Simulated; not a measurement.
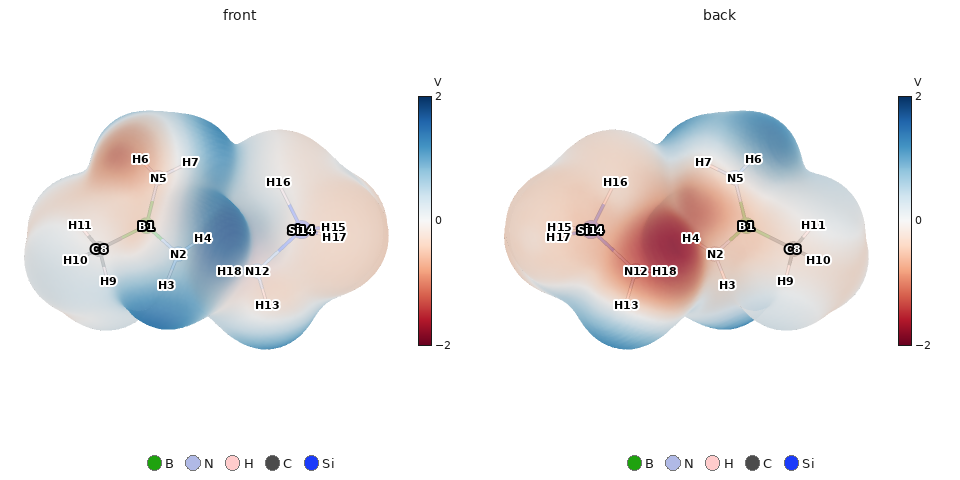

*CH7BN2···H5NSi. The molecular electrostatic potential painted on the density surface at 0.001 e/bohr³, seen from the front and from behind; red is negative and blue positive.*

These are results of RKS PBE/6-31G*, not measurements.

```xyz
18

B    -0.1422    0.4382   -0.1629
N    -0.4602    0.3909    1.2505
H    -1.3703    0.7242    1.5634
H     0.2597    0.5769    1.9494
N     1.2102    0.3195   -0.5819
H     1.4513    0.1976   -1.5612
H     1.9813    0.1024    0.0465
C    -1.3191    0.5850   -1.2248
H    -2.0784   -0.2075   -1.0917
H    -1.8502    1.5488   -1.1120
H    -0.9682    0.5280   -2.2696
N    -0.0766   -2.7039    1.6685
H    -0.8386   -3.2606    2.0591
Si    1.5171   -2.9348    2.3238
H     1.9067   -4.3789    2.1868
H     2.4603   -2.0837    1.5178
H     1.7669   -2.5699    3.7736
H    -0.3739   -1.7267    1.5170
```

Where is the surface potential most negative and most positive?

The most negative region (about −1.6 V) lies over N12, the most positive (about +1.4 V) over H3 and H4. N12 is a likely acceptor of a hydrogen bond.

Time and hardware: the PBE/6-31G* relaxation behind this (18 atoms in its input) took 12 s (wall time) on 4 threads of AMD EPYC 9R45 (Zen 5), with a peak memory of 0.2 GiB. The host was shared, so the time is rough. The program was a development build.
